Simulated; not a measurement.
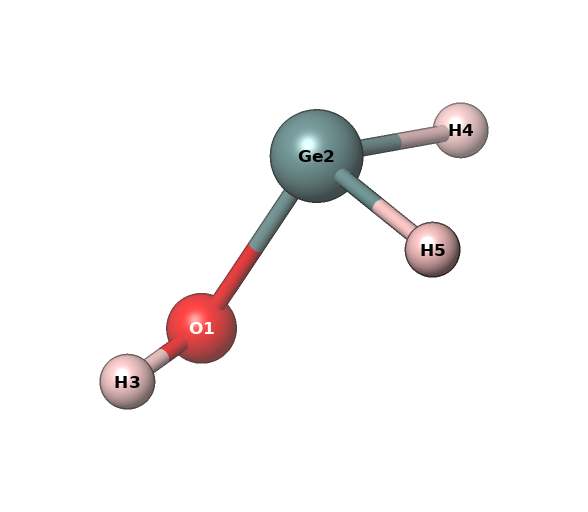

Source: calculation with the program.

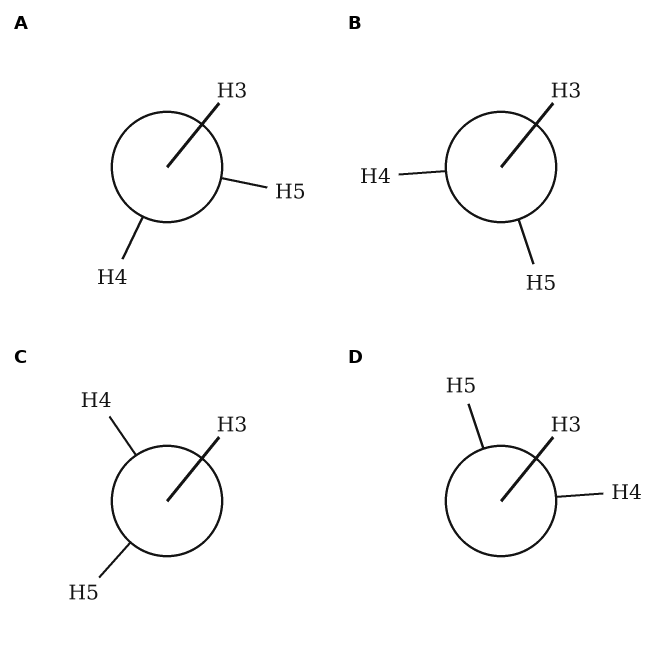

Depth is shown by fading: the farther an atom, the more it takes the colour of the background. Bonds that would overlap in a projection are set slightly apart. Charge 0, doublet. Geometry: atoms displaced at random (about 0.07 Å) from a stationary point of GFN2-xTB.

### Which Newman projection shows the view along O1–Ge2, with O1 in front?

A. The torsion angle H3–O1–Ge2–H4 is 167°, antiperiplanar (anti).

The CCSD(T)/def2-TZVPP run behind this (5 atoms in its input) took 2.8 min of wall time on 4 threads (processor not recorded). The program was a development build.
